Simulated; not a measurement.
# Unfolded bands of an AlP–GaP alloy

An alloy of AlP and GaP with 75 % of GaP (AlGa₃P₄, 16 atoms in one periodic arrangement; its atoms are relaxed, its cell lies between those of the end members). It has the zinc-blende structure. Each dot is a level of the alloy's cell, equal ones taken together; its area is the share that it holds at that wave vector k of the small cell. Computed with LDA (a plane-wave cutoff of 420 eV and 4 × 4 × 4 k-points). Zero is the highest filled state on the path.

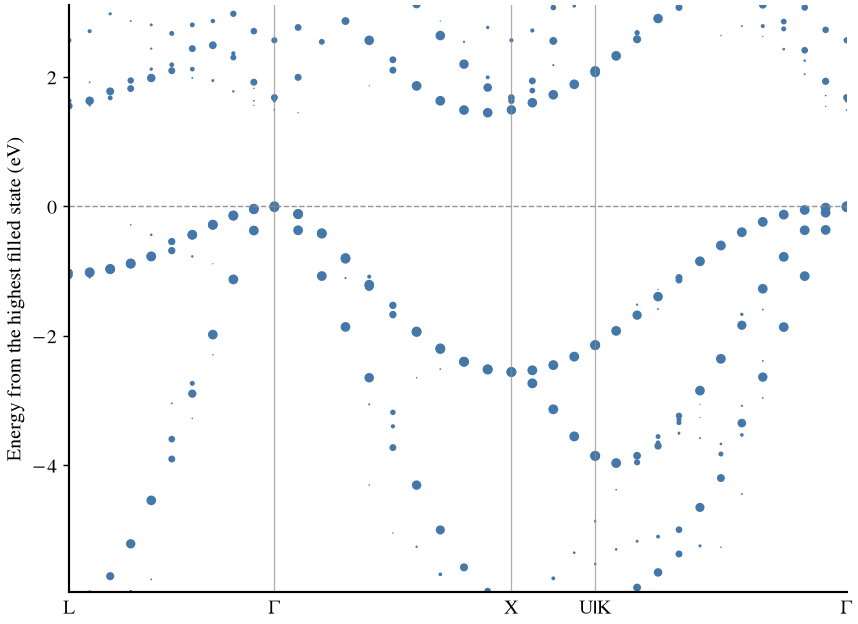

The table counts levels that hold over a fifth of a state; what lies within 0.08 eV is counted together and can hold more than one state. Of the labelled points, X has the lowest empty level, at 1.49 eV.

```
point  highest filled level (eV)  small-cell states held  lowest empty level (eV)  small-cell states held 
    L                      −1.02                    1.98                     1.55                     0.52
    Γ                       0.00                    2.93                     1.63                     0.61
    X                      −2.56                    1.99                     1.49                     0.92
    U                      −2.15                    0.99                     2.09                     0.97
    K                      −2.15                    0.99                     2.07                     0.95
```

The functional lowers Γ against X, so which of the two valleys is lower can differ in the real alloy. Semilocal gaps are too small as a rule, and one small cell can't show the smooth broadening of a true random alloy. Spin–orbit coupling is left out.

Run time: 55 s on 4 threads of Arm Neoverse V1, shared host (SCF, states at listed k-points and DOS, LDA, AlGa3P4, 16 atoms, k-mesh 4×4×4, cutoff 420 eV).
